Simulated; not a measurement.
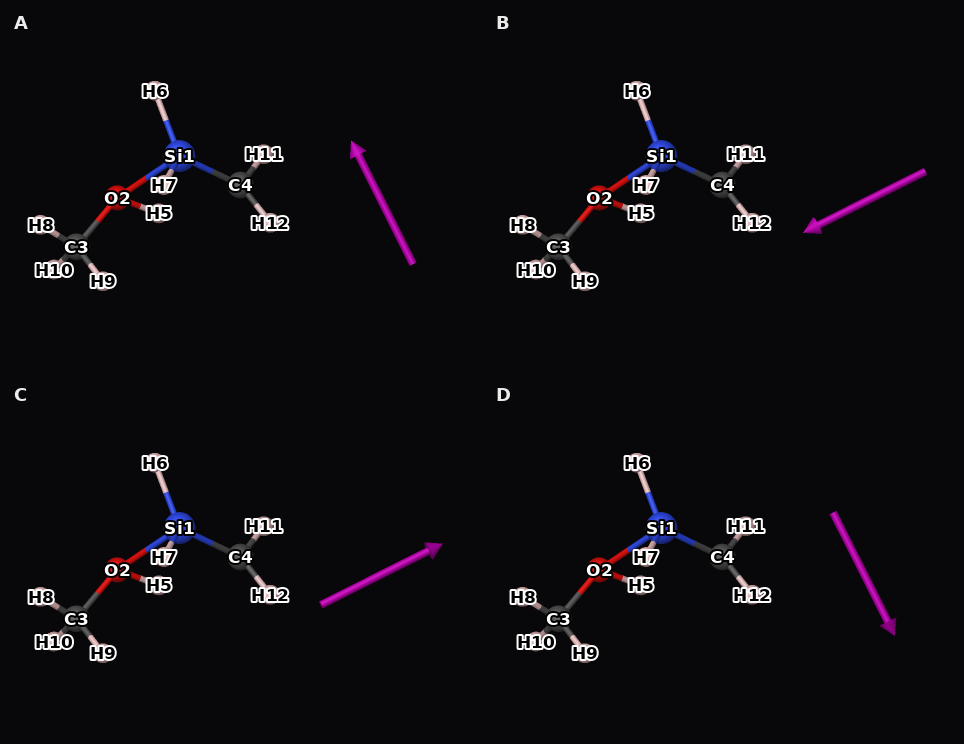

The same molecule four times, each with an arrow. The computed structure is the end point of a PBE0-D4/def2-TZVP saddle-point search. Level of theory: RKS PBE0-D4/def2-TZVP.

Which arrow points along the dipole moment, from the negative to the positive end?

Answer. B. The dipole moment is 3.40 D; it points from the side of H11 to the side of H8, H10 (the outermost atoms at the two ends).

The PBE0-D4/def2-TZVP vibrational analysis behind this (12 atoms in its input) needed 99 s of wall time on 4 threads of Arm Neoverse V2. The host was shared, so the time is rough. The program was a development build.
